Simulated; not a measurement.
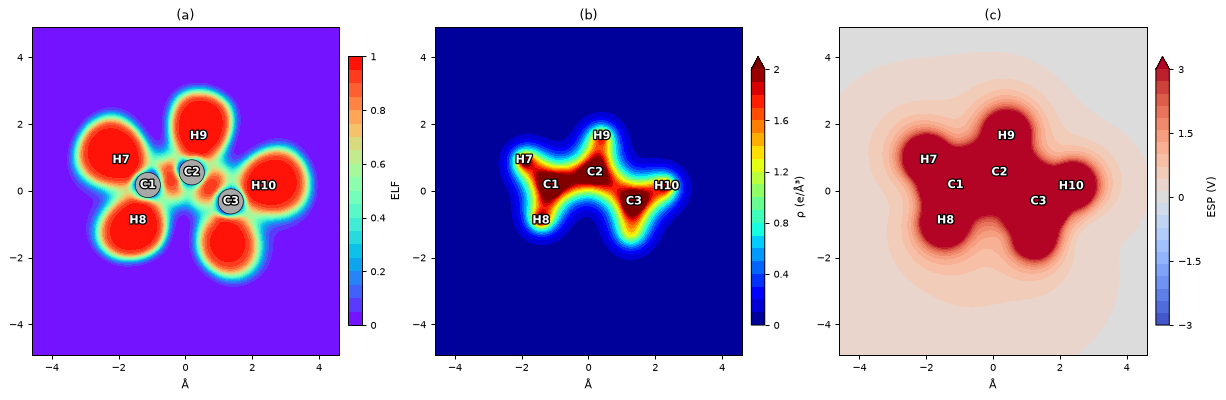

C₄H₈AlCl. (a) electron localisation function; (b) electron density; (c) molecular electrostatic potential on the plane of atoms H7, C1 and H8. Grey discs cover the atomic cores in the ELF map.

Geometry: PBE-D3(BJ)/def2-SVP.

Theory: isolated molecule in a Gaussian basis; Kohn-Sham density functional theory, functional PBE0.

Input

```
crystal:
  periodic: [false, false, false]
  atoms:
    - {symbol: C, position_ang: [-0.387128, -1.512294, -0.692876]}
    - {symbol: C, position_ang: [-1.314505, -1.560033, 0.325202]}
    - {symbol: C, position_ang: [-1.275692, -0.750971, 1.551896]}
    - {symbol: C, position_ang: [0.069858, 1.846385, -0.289420]}
    - {symbol: Al, position_ang: [-1.429451, 0.655029, 0.112070]}
    - {symbol: Cl, position_ang: [-3.370538, 1.065343, -0.687366]}
    - {symbol: H, position_ang: [-0.577213, -2.016341, -1.651303]}
    - {symbol: H, position_ang: [0.618614, -1.084114, -0.542568]}
    - {symbol: H, position_ang: [-2.278365, -2.051771, 0.094498]}
    - {symbol: H, position_ang: [-2.076373, -0.943048, 2.282446]}
    - {symbol: H, position_ang: [-0.278422, -0.627291, 2.016127]}
    - {symbol: H, position_ang: [-0.118233, 2.844945, 0.158262]}
    - {symbol: H, position_ang: [1.031013, 1.470276, 0.115835]}
    - {symbol: H, position_ang: [0.184233, 1.992102, -1.382623]}
basis:
  gaussian:
    orbitals: def2-SVPD
output: {forces: true, orbitals: {seedname: orbitals}}
hamiltonian:
  xc: {name: PBE0}
```

Launched as:

```sh
dft run input.yaml --threads 2 --pin off --max-ram 5220MiB --events-out events.jsonl --progress --plain --runs-dir runs
```

Question: Read the bonding off the picture.

Answer: Atoms in the plane: C and H.
C–C (1.38 Å): ρ is about 2.1 e/Å³ halfway; the ELF peaks at about 0.95 between the atoms: a covalent bond.
C–H (1.10 Å): ρ at the midpoint is about 1.9 e/Å³; the ELF climbs to about 1 towards the hydrogen, as it does in any bond to H; a covalent bond by its length.
C–C (1.47 Å): the density is about 1.8 e/Å³ at the midpoint; the ELF peaks at about 0.95 between the atoms: a covalent bond.
The potential has no marked negative region in this plane.

Time and hardware: the run behind this (14 atoms in its input) took 22 s on 2 threads of AMD EPYC (Zen 3). The host was shared, so the time is rough. The program was a development build.
